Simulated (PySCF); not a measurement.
Run report: C2H8AlN, frequency calculation

System: C2H8AlN.
Method: RKS PBE0-D4/def2-SVP, density fitting (PySCF 2.14.0).

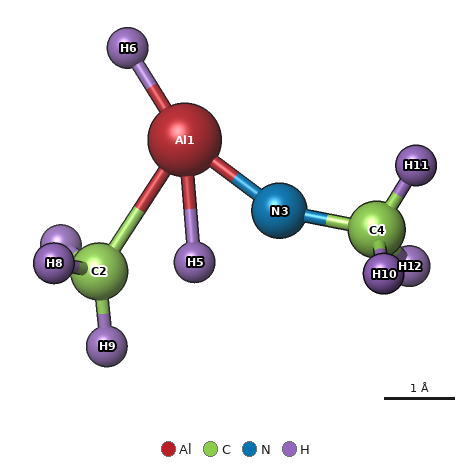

**Figure 1.** The structure as given in the input (ball-and-stick view, seen at a tilt; atoms are numbered from 1 in the order of the input). Sticks mark near contacts.

### The input
```python
import json, numpy as np
from pyscf import gto, scf, dft, mp, cc
EV, BOHR = 27.211386245988, 0.529177210903
mol = gto.M(atom="""
Al 0.614000 0.199000 1.213200
C 1.427500 1.104800 -0.681100
N -0.630000 -0.482400 0.249700
C -1.824700 -1.259800 0.021300
H 0.314500 0.287100 -0.515300
H 1.445900 0.530300 2.489500
H 2.460600 0.858400 -0.423300
H 1.278100 2.161300 -0.453400
H 1.365600 1.009200 -1.765600
H -2.584100 -0.655000 -0.486600
H -2.258500 -1.619400 0.956100
H -1.608900 -2.133400 -0.604600
""", basis="def2-svp", charge=0, spin=0, max_memory=8670, verbose=0)
def mean_field(mol, dm=None):
    mf = dft.RKS(mol, xc="pbe0").density_fit()
    mf.conv_tol = 1e-9; mf.grids.level = 4
    mf.kernel(dm0=dm)
    if not mf.converged: mf = mf.newton().run(mf.mo_coeff, mf.mo_occ)
    assert mf.converged
    return mf
def d4(mol):
    from pyscf.dispersion.dftd4 import DFTD4Dispersion
    real = gto.M(atom=[(mol.atom_pure_symbol(i), mol.atom_coord(i)) for i in range(12)], unit='B', charge=mol.charge, spin=None, basis='def2-svp', verbose=0)
    r = DFTD4Dispersion(real, xc="pbe0", atm=True).get_dispersion(grad=True); return r["energy"], r["gradient"]
def energy_and_gradient(mol, dm=None):
    mf = mean_field(mol, dm); e, g = d4(mol)
    return mf, (mf.e_tot + e) * EV, (mf.nuc_grad_method().kernel()[:12] + g) * EV / BOHR
out = {}
from pyscf.hessian import thermo
mf = mean_field(mol); n = mol.natm; h = mf.Hessian().kernel(); x0 = mol.atom_coords()
for i in range(n):
    for a in range(3):
        g = []
        for s in (1, -1):
            x = x0.copy(); x[i, a] += s * 0.005; g.append(d4(mol.set_geom_(x, unit='B', inplace=False))[1])
        h[i, :, a, :] += (g[0] - g[1]) / 0.01
for i in range(n): h[i, i] -= h[i].sum(0)  # translational sum rule: the analytic Hessian lacks the grid's response
w = thermo.harmonic_analysis(mol, h, imaginary_freq=False)['freq_wavenumber']; r = w[w > 0] * 1.239842e-4; T = [298.15, 498.15, 698.15, 898.15]
print("Vibrations: " + " ".join(f"{a:.2f}" for a in w) + f" cm⁻¹, zero-point energy {r.sum() / 2:.6f} eV")
A = [r.sum() / 2 + 8.617333e-5 * t * np.log(1 - np.exp(-r / 8.617333e-5 / t)).sum() for t in T]
out.update(energy=(mf.e_tot + d4(mol)[0]) * EV, converged=True, hessian=(h.transpose(0, 2, 1, 3).reshape(3 * n, -1) * EV / BOHR**2).round(5).tolist(), temperatures=T, free_energy=A)
out['s2'] = mf.spin_square()[0]; out['nelec'] = mol.nelec
print(f"Total energy {out['energy']:.6f} eV, <S^2> {out['s2']:.4f}")
json.dump(out, open("out.json", "w"), default=float)
```

Launch command:
```bash
OMP_NUM_THREADS=4 python run.py
```

### Log
```
Vibrations: -1547.94 -323.84 -257.66 154.84 175.29 298.46 314.35 394.03 473.18 557.00 630.25 695.08 1088.32 1092.75 1177.88 1194.84 1294.92 1392.29 1399.00 1409.61 1446.15 1446.93 1921.73 2046.56 3083.23 3140.84 3166.21 3198.20 3239.88 3260.72 cm⁻¹, zero-point energy 2.460623 eV
Total energy -10276.856689 eV, <S^2> 0.0000
```

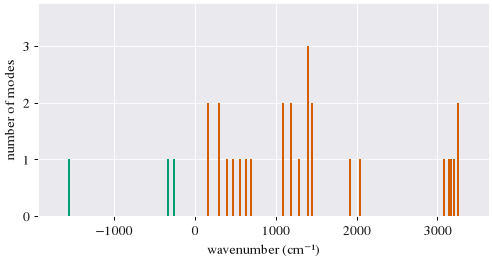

**Figure 2.** Harmonic vibrational wavenumbers from the force constants; neighbouring modes closer than 22 cm⁻¹ are counted in one stick, and imaginary ones are drawn at negative wavenumbers. 30 modes from 1548i to 3261 cm⁻¹, 3 imaginary beyond 8i (1548i, 324i, 258i cm⁻¹): not a minimum.

### Key numbers

- outcome: converged
- total energy: −10276.8567 eV
- hardware: 4 threads of Intel Xeon @ 2.50GHz, 180 GiB of memory available, shared host
- wall time: 5.1 min (CPU time 16 min)
- peak memory: 1.4 GiB
